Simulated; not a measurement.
**Run report: Ni, single-point calculation**

The run: single-point calculation of Ni (Fm-3m, 1 atom in the cell). Method and program: DFT LDA, scalar-relativistic, plane waves, PAW.

It belongs to a series of runs on one base structure; here: flat spin spiral, q = 1 X. Figures and captions count atoms from 1; the log counts them from 0 in places.

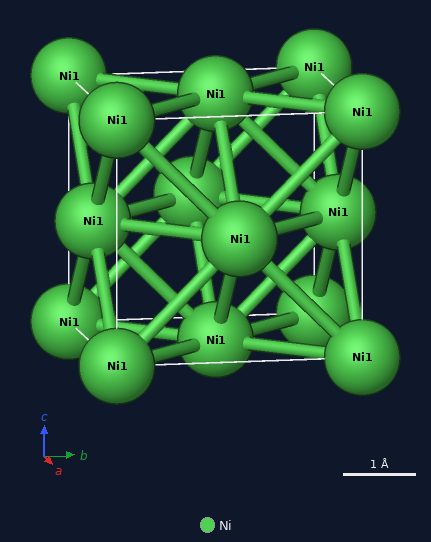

Figure 1. The input geometry (ball-and-stick view of the cell 4 times as large as that of the calculation, set on its symmetry axes, seen slightly off an axis; atoms are numbered from 1 in the order of the input). An atom can appear more than once, as a periodic image.

Summary

```tsv
quantity	value
outcome	converged
space group (tolerance 0.01 Å)	Fm-3m (225)
electrons treated	18
free energy	−5773.2755 eV
Fermi energy	17.487 eV
gap on the k-point mesh	none (metallic)
net moment of the cell	0.00 μB
integrated absolute moment	0.00 μB
largest force (length of the vector)	under 0.001 eV/Å
hardware	4 threads of Arm Neoverse V2, 24 GiB of memory available, shared host
wall time	26 s (CPU time 1.7 min)
peak memory	0.51 GiB
```

Remarks

The program warns: some starting moments were not kept.

The input
```yaml
crystal:
  lattice:
    - [0.0, 1.7600025826, 1.7600025826]
    - [1.7600025826, 0.0, 1.7600025826]
    - [1.7600025826, 1.7600025826, 0.0]
  atoms:
    - { symbol: Ni, position: [0.0, 0.0, 0.0], spin: 0.68, spin_axis: [1.0, 0.0, 0.0] }
basis:
  ecutwfc: 420
  ecutrho_ratio: 4
kpoints:
  mp_grid: { grid: [16, 16, 16] }
hamiltonian:
  xc: lda
scf:
  occupations: { method: gaussian, width: 0.05 }
output:
  forces: true
  stress: false
  eigenvalues: true
  populations: true
magnetization:
  noncollinear: true
  spin_orbit: false
  spin_spiral: { q: [0.5, 0.0, 0.5] }
```

Command:
```bash
dft run input.yaml --threads 4 --pin off --max-ram 9216MiB --backend cpu --events-out ev --progress --plain --runs-dir out
```

Output
```
Engine: dft, aarch64-unknown-linux-gnu
Pseudopotentials: kind: paw
Pseudopotential: Ni, paw, valence charge 18, recommended cutoff 420 eV (normal), Ni.paw
Functional definition: SPW92
  exchange = slater_x
  correlation = pw_c
Crystal: 1 atoms, lattice volume = 10.904 Å³
Basis set: ecut = 420 eV, 181 PW (Γ)
Bands: 26, of which v1, the nominal top of the filled ones, is band 18 counted from 1 (17 counted from 0)
Symmetry: 8 space group operations
k-points: 349 of 4096
Spin spiral: q = (0.5, 0, 0.5) of the reciprocal vectors; moments are told in the frame that turns with it, a site's in that at the site
Non-local potential: Ni, projectors of the file, l = 0: 3, l = 1: 2, l = 2: 3, l = 3: 1
PAW form: soft (Blöchl's): semilocal exchange-correlation on the pseudo side does not see the compensation charge
PAW frozen core: Ni, regenerated for the run's functional, and the local potential with it (the file was generated under x = pbe(κ = 0.804, μ = 0.2195149727645171), c = pbe(β = 0.06672455060314922))
PAW one-centre angular grid: Ni, 590 points (default); XC on 64 Gauss nodes
Initial density: superposition of atomic densities (chi_scale 0.1, normalization cell)
Starting moments: Σ|m| = 0.68 μB on 1 of 1 site
Initial wavefunctions: pseudopotential atomic-orbital guess
Functional: x = slater, c = lda
iter 1 solved again at ethr=4.70e-5 eV; its pass at ethr=3.10e-3 eV (dr2=8.45e-3 eV) is discarded
SCF iter   1: F=—  HF=-5773.242455 eV  |F-HF|=—  |Δ(HF+E_count)|=         —  Δρ=6.64e-2  dr2=8.39e-3  dr2_m=1.26e-1  ethr=4.70e-5  |M|=3.27e-1 ∫|m|=3.73e-1 μB  |m|>n=0.0e0 m-floor=4.7e-3 τ_xc=5.5e-19  β_m=0.30  ⟨swp⟩=2.4  Hψ=75453  notcnv=0
preconditioner: auto → none  [metal: Δε(μ)=0.002 eV  Ē_g=14.078 eV  σ=0.050 eV  W_gap=0.03  n_scr=0 (ndim 8)  ℏωp=35.6 eV  f_vac=0.000  D(μ)=3.80/eV (n_scr^D=88)]
SCF iter   2: F=—  HF=-5773.252598 eV  |F-HF|=—  |Δ(HF+E_count)|=   1.01e-2  Δρ=5.55e-2  dr2=5.96e-3  dr2_m=8.72e-2  ethr=4.66e-5  |M|=3.01e-1 ∫|m|=3.44e-1 μB  |m|>n=0.0e0 m-floor=0.0e0 τ_xc=3.6e-19  β_m=0.30  ⟨swp⟩=2.2  Hψ=12429  notcnv=0
SCF iter   3: F=—  HF=-5773.260830 eV  |F-HF|=—  |Δ(HF+E_count)|=   8.23e-3  Δρ=4.62e-2  dr2=7.16e-5  dr2_m=6.01e-2  ethr=3.31e-5  |M|=2.80e-1 ∫|m|=3.21e-1 μB  |m|>n=0.0e0 m-floor=0.0e0 τ_xc=2.4e-19  β_m=0.30  ⟨swp⟩=3.0  Hψ=20291  notcnv=0
SCF iter   4: F=—  HF=-5773.265036 eV  |F-HF|=—  |Δ(HF+E_count)|=   4.21e-3  Δρ=3.90e-2  dr2=3.29e-4  dr2_m=4.26e-2  ethr=3.98e-7  |M|=2.62e-1 ∫|m|=2.99e-1 μB  |m|>n=0.0e0 m-floor=0.0e0 τ_xc=1.7e-19  β_m=0.30  ⟨swp⟩=3.0  Hψ=20141  notcnv=0
SCF iter   5: F=—  HF=-5773.267946 eV  |F-HF|=—  |Δ(HF+E_count)|=   2.91e-3  Δρ=3.29e-2  dr2=1.74e-4  dr2_m=3.02e-2  ethr=3.98e-7  |M|=2.46e-1 ∫|m|=2.81e-1 μB  |m|>n=0.0e0 m-floor=0.0e0 τ_xc=1.3e-19  β_m=0.30  ⟨swp⟩=2.2  Hψ=15473  notcnv=0
SCF iter   6: F=—  HF=-5773.269921 eV  |F-HF|=—  |Δ(HF+E_count)|=   1.98e-3  Δρ=2.78e-2  dr2=1.38e-4  dr2_m=2.15e-2  ethr=3.98e-7  |M|=2.33e-1 ∫|m|=2.66e-1 μB  |m|>n=0.0e0 m-floor=0.0e0 τ_xc=9.6e-20  β_m=0.30  ⟨swp⟩=3.0  Hψ=17749  notcnv=0
SCF iter   7: F=—  HF=-5773.271275 eV  |F-HF|=—  |Δ(HF+E_count)|=   1.35e-3  Δρ=2.35e-2  dr2=4.08e-5  dr2_m=1.54e-2  ethr=3.98e-7  |M|=2.22e-1 ∫|m|=2.53e-1 μB  |m|>n=0.0e0 m-floor=0.0e0 τ_xc=8.0e-20  β_m=0.30  ⟨swp⟩=2.7  Hψ=15568  notcnv=0
SCF iter   8: F=—  HF=-5773.272218 eV  |F-HF|=—  |Δ(HF+E_count)|=   9.42e-4  Δρ=2.01e-2  dr2=6.16e-6  dr2_m=1.12e-2  ethr=2.27e-7  |M|=2.12e-1 ∫|m|=2.42e-1 μB  |m|>n=0.0e0 m-floor=0.0e0 τ_xc=6.6e-20  β_m=0.30  ⟨swp⟩=2.9  Hψ=17864  notcnv=0
Mixer restart at iter 8: flushing history
spin-set hold released at iteration 8 (site moments contracting): the magnetisation degrees of freedom join the quasi-Newton model from the next iteration; the mixer history was flushed
SCF iter   9: F=—  HF=-5773.272885 eV  |F-HF|=—  |Δ(HF+E_count)|=   6.67e-4  Δρ=1.73e-2  dr2=1.00e-6  dr2_m=8.23e-3  ethr=3.42e-8  |M|=2.03e-1 ∫|m|=2.32e-1 μB  |m|>n=0.0e0 m-floor=0.0e0 τ_xc=5.4e-20  β_m=0.36  ⟨swp⟩=3.4  Hψ=19036  notcnv=0
SCF iter  10: F=—  HF=-5773.274382 eV  |F-HF|=—  |Δ(HF+E_count)|=   1.50e-3  Δρ=8.82e-3  dr2=9.54e-5  dr2_m=2.12e-3  ethr=5.57e-9  |M|=1.71e-1 ∫|m|=1.94e-1 μB  |m|>n=0.0e0 m-floor=0.0e0 τ_xc=3.4e-20  β_m=0.61  ⟨swp⟩=3.4  Hψ=23249  notcnv=0
SCF iter  11: F=—  HF=-5773.275037 eV  |F-HF|=—  |Δ(HF+E_count)|=   6.55e-4  Δρ=3.24e-3  dr2=4.54e-4  dr2_m=2.73e-4  ethr=5.57e-9  |M|=1.36e-1 ∫|m|=1.54e-1 μB  |m|>n=0.0e0 m-floor=0.0e0 τ_xc=1.8e-20  β_m=0.61  ⟨swp⟩=4.3  Hψ=29129  notcnv=0  defer=1
SCF iter  12: F=—  HF=-5773.275037 eV  |F-HF|=—  |Δ(HF+E_count)|=   2.07e-7  Δρ=2.57e-3  dr2=3.10e-6  dr2_m=1.72e-4  ethr=5.57e-9  |M|=1.28e-1 ∫|m|=1.45e-1 μB  |m|>n=0.0e0 m-floor=0.0e0 τ_xc=1.7e-20  β_m=0.30  ⟨swp⟩=3.1  Hψ=22540  notcnv=0  defer=2
SCF iter  13: F=—  HF=-5773.275197 eV  |F-HF|=—  |Δ(HF+E_count)|=   1.60e-4  Δρ=1.55e-3  dr2=1.02e-6  dr2_m=6.49e-5  ethr=5.57e-9  |M|=1.05e-1 ∫|m|=1.18e-1 μB  |m|>n=0.0e0 m-floor=0.0e0 τ_xc=1.1e-20  β_m=0.81  ⟨swp⟩=3.0  Hψ=21786  notcnv=0  defer=2
SCF iter  14: F=—  HF=-5773.275409 eV  |F-HF|=—  |Δ(HF+E_count)|=   2.12e-4  Δρ=7.78e-4  dr2=2.13e-6  dr2_m=1.60e-5  ethr=5.57e-9  |M|=5.17e-2 ∫|m|=5.86e-2 μB  |m|>n=0.0e0 m-floor=0.0e0 τ_xc=2.7e-21  β_m=0.78  ⟨swp⟩=4.3  Hψ=26660  notcnv=0  defer=6
SCF iter  15: F=—  HF=-5773.275453 eV  |F-HF|=—  |Δ(HF+E_count)|=   4.35e-5  Δρ=5.13e-4  dr2=1.75e-6  dr2_m=7.28e-6  ethr=5.57e-9  |M|=2.93e-2 ∫|m|=3.32e-2 μB  |m|>n=0.0e0 m-floor=0.0e0 τ_xc=8.9e-22  β_m=0.79  ⟨swp⟩=3.0  Hψ=21697  notcnv=0  defer=38
SCF iter  16: F=—  HF=-5773.275466 eV  |F-HF|=—  |Δ(HF+E_count)|=   1.32e-5  Δρ=3.33e-4  dr2=1.42e-7  dr2_m=3.22e-6  ethr=5.57e-9  |M|=1.81e-2 ∫|m|=2.06e-2 μB  |m|>n=0.0e0 m-floor=0.0e0 τ_xc=3.5e-22  β_m=0.90  ⟨swp⟩=3.0  Hψ=19457  notcnv=0  defer=62
SCF iter  17: F=—  HF=-5773.275475 eV  |F-HF|=—  |Δ(HF+E_count)|=   9.07e-6  Δρ=5.78e-5  dr2=8.00e-8  dr2_m=1.22e-7  ethr=5.56e-10  |M|=2.25e-3 ∫|m|=2.56e-3 μB  |m|>n=0.0e0 m-floor=0.0e0 τ_xc=5.5e-24  β_m=0.95  ⟨swp⟩=10.1  Hψ=57171  notcnv=0
SCF iter  18: F=—  HF=-5773.275475 eV  |F-HF|=—  |Δ(HF+E_count)|=   1.56e-7  Δρ=1.95e-5  dr2=3.27e-9  dr2_m=1.31e-8  ethr=4.45e-10  |M|=6.25e-4 ∫|m|=7.12e-4 μB  |m|>n=0.0e0 m-floor=0.0e0 τ_xc=4.5e-25  β_m=0.94  ⟨swp⟩=7.4  Hψ=46905  notcnv=0
SCF iter  19: F=—  HF=-5773.275475 eV  |F-HF|=—  |Δ(HF+E_count)|=   1.16e-8  Δρ=1.38e-6  dr2=3.85e-11  dr2_m=4.64e-11  ethr=1.82e-11  |M|=1.25e-6 ∫|m|=2.19e-6 μB  |m|>n=0.0e0 m-floor=0.0e0 τ_xc=8.4e-29  β_m=0.90  ⟨swp⟩=5.2  Hψ=34643  notcnv=0
SCF iter  20: F=-5773.275475 eV  HF=-5773.275475 eV  |F-HF|=8.19e-12  |Δ(HF+E_count)|=  2.09e-11  Δρ=5.68e-7  dr2=1.13e-11  dr2_m=1.02e-11  ethr=1.00e-12  |M|=2.49e-5 ∫|m|=2.84e-5 μB  |m|>n=0.0e0 m-floor=0.0e0 τ_xc=5.8e-28  ⟨swp⟩=3.2  Hψ=24305  notcnv=0
WARN: the starting moments were not kept: the SCF closed with an absolute magnetisation of 2.8e-5 μB, where they sum to 0.68 μB in size (1 site). That is at most 0.1 of that sum. Measured as dr2_m measures the in/out step, that magnetisation stands 2.2e-9 eV from none, at or under the dr2_threshold of 1.0e-7 eV: it is no larger than a step whose dr2_m would equal this threshold. The system may hold no moment; this SCF shows only that its start led to no more than that. To try another start: raise the starting moments (crystal.atoms[].spin, magnetization.per_species, magnetization.initial_magnetization, or on a non-collinear deck that types none of these the spinor_matrix: blocks that start its atoms; where the total moment is fixed, keep their sum and leave initial_magnetization as it is; typed ones take the place of any that the run laid by itself, positive ones on a crystal's lanthanoids without a Hubbard term where scf.initial_density.shell_occupations: [] is typed) or, if the notice of its spin-set hold's release reads "site moments contracting" or "site moments show no strong build", lengthen the hold (scf.mixing.spin_hold: { on: { confirm: 4 } }). Each may lead to a state that holds a moment. A second SCF, from the converged charge density, with the starting moments and any scf.initial_density.shell_occupations laid on it anew, would have followed, and was not run: the deck does not ask for one (magnetization.retry_lost_moments is false, the default). To let it run, set magnetization.retry_lost_moments: true and run the deck again, where that key's refused combinations let it; where memory then withholds it, that run's warning says so.
SCF 1 converged in 20 iterations: F = -5773.275475 eV  dr2 = 1.13e-11
  greatest PAW one-centre occupation: 1.001 electrons in one spin orbital (limit 2), on the Ni atom at site 0 (counted from 0), in its partial waves of l = 1
```

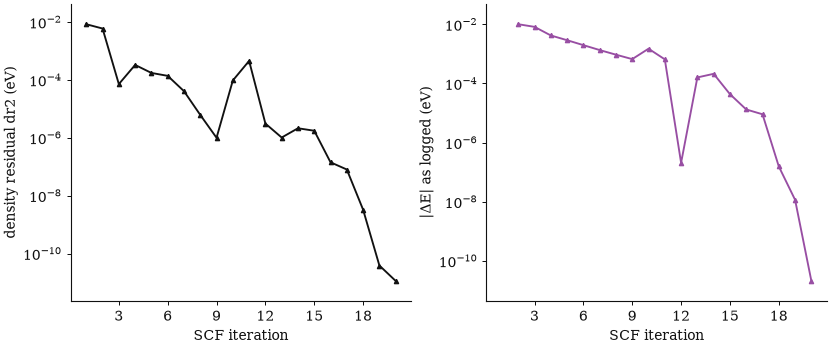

Figure 2. Convergence of the self-consistent field: density residual dr2 and size of the energy change against the SCF iteration. The residual falls unevenly and jumps up by a factor of two or more 4 times on the way down.

```
SCF converged after 20 iterations
Magnetization: |M| = 0.0000 μB,  M = (+0.0000, +0.0000, +0.0000) μB
Absolute magnetization: 0.0000 μB (∫|m|, with the PAW one-centre terms)
  site 0: m = (+0.0000, +0.0000, +0.0000) μB, |m| = 0.0000 μB  (R = 1.03 Å)
Free energy (F): -5773.275475 eV
Harris-Foulkes:  -5773.275475 eV  (|F-HF|=8.19e-12)
Internal energy: -5773.269639 eV  (E = F + TS)
E sigma→0 (E₀):  -5773.272557 eV
Entropy (-TS):   -0.005836 eV (-5.836 meV/atom)
Fermi energy:    17.487093 eV
--- Per-component energies (eV) ---
  E_band       = -288.564996
  E_kinetic    = 282.931346
  E_local      = -3443.323767  (includes V_loc(G=0)·N_el)
  E_nonlocal   = 638.593645
  E_hartree    = 1434.002100
  E_xc         = -84.491224
  E_vxc        = -109.372909  (∫ρ·V_xc dr)
  E_paw        = -1562.982483  (= ΣΔE_a)
  E_vpaw       = -525.398247  (= ΣTr[D̂ρ^β])
  E_aug_tail   = 0.000496  (compensation charges beyond the density's cutoff)
  E_ewald      = -3038.433873
  E_core_change = 0.434120  (= ΣΔE_core)
  E_smearing   = -0.005836  (= −TS)
  E_closure    = 0.000000  (closes the sum)
  Σ components = -5773.275475   (vs F -5773.275475, Δ=0.00e0)
--- Forces (eV/Å), atoms counted from 1 ---
  atom   1  Ni     0.00000000     0.00000000     0.00000000
  max |Σ_I F_I| component: 2.21e-9 eV/Å
--- Band table (eV; the first three rows and the last of 349) ---
  k-point 0: bands = ["-84.6883", "-84.6882", "-45.5129", "-45.5129", "-45.4461", "-45.4461", "-45.4461", "-45.4461", "11.4896", "11.4896", "14.6449", "14.6450", "16.0806", "16.0807", "16.4762", "16.4762", "16.4763", "16.4763", "17.1112", "17.1112", "36.7947", "36.7947", "36.7947", "36.7947", "37.6777", "37.6777"]
  k-point 1: bands = ["-84.6923", "-84.6833", "-45.5368", "-45.4974", "-45.4548", "-45.4538", "-45.4376", "-45.4369", "10.9786", "12.1427", "14.4853", "14.8354", "15.9796", "15.9942", "16.2531", "16.4513", "16.6093", "16.8626", "17.0580", "17.2224", "34.3605", "35.9730", "35.9819", "36.2632", "37.9276", "38.9930"]
  k-point 2: bands = ["-84.6948", "-84.6783", "-45.5614", "-45.4955", "-45.4660", "-45.4597", "-45.4296", "-45.4261", "10.6778", "12.8256", "14.3903", "15.0243", "15.8144", "15.8914", "16.0354", "16.5490", "16.6145", "17.0071", "17.3883", "17.5816", "31.4666", "34.5257", "34.7647", "35.4996", "39.2892", "39.3380"]
  k-point 348: bands = ["-84.6883", "-84.6882", "-45.5129", "-45.5129", "-45.4461", "-45.4461", "-45.4461", "-45.4461", "11.4896", "11.4896", "14.6449", "14.6450", "16.0806", "16.0807", "16.4762", "16.4762", "16.4763", "16.4763", "17.1112", "17.1112", "36.7947", "36.7947", "36.7947", "36.7947", "37.6777", "37.6777"]
--- Löwdin populations: 1 site ---
  site symbol       q [e]
     0     Ni     17.7828
  spilling = 0.012068 (of n_electrons = 18.000000)
```

File populations.tsv
```
# site	symbol	l	j	q
# orbitals = lowdin
# n_electrons = 18.000000
# spilling = 0.012068
0	Ni	0_3S	-	1.996333
0	Ni	0_4S	-	0.937684
0	Ni	1_3P	-	5.997904
0	Ni	2_3D	-	8.850850
```
